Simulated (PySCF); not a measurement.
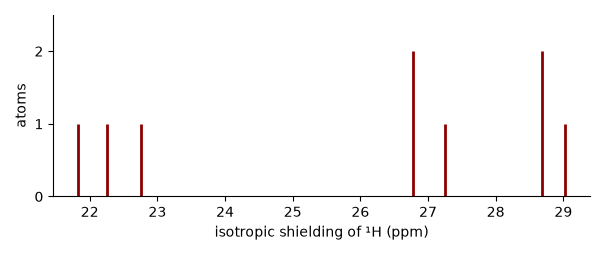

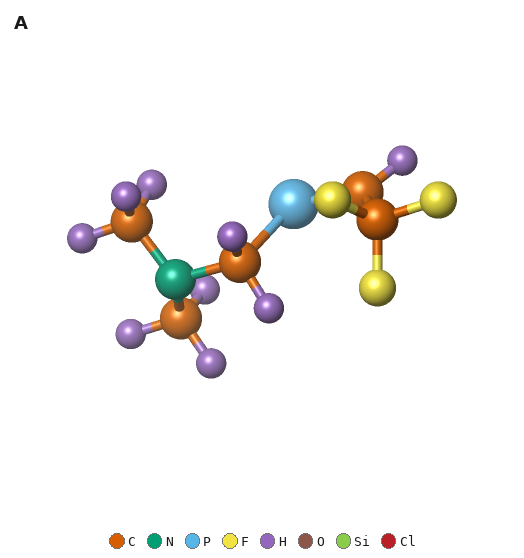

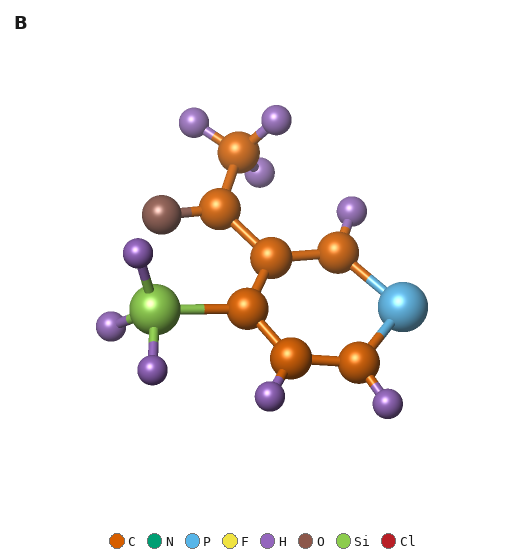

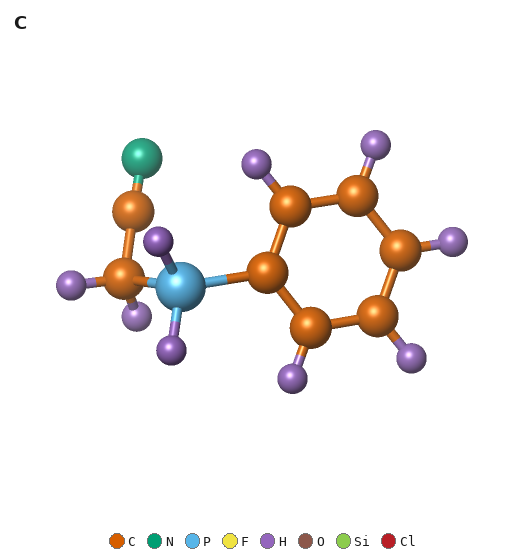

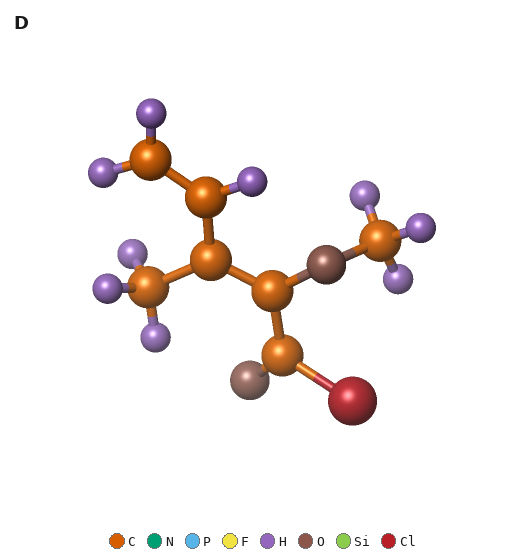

The sticks are computed shieldings of one of the molecules, for one fixed geometry (GFN2-xTB) with near-equal lines merged to their mean. Low shielding means a high chemical shift. Method: GIAO PBE0/pcSseg-1 NMR shielding, non-relativistic, gas phase (PySCF 2.14.0).

Which molecule gives this pattern?

Answer. B, `CC(=O)c1cpccc1[SiH3]`. Its 9 H atoms give lines at 21.82, 22.25, 22.76, 26.77 (2 atoms), 27.25, 28.69 (2 atoms), 29.03 ppm.

The geometry is semi-empirical. Around P, Si such bond lengths and angles can be off by a tenth of an ångström or more and by several degrees, and values that hang on the shape move with them.

Time and hardware: 4 timed runs behind this (PBE0/pcSseg-1 NMR shielding; inputs of 19 atoms) took 1.8 to 2.3 min of wall time each, on one thread (processor not recorded).
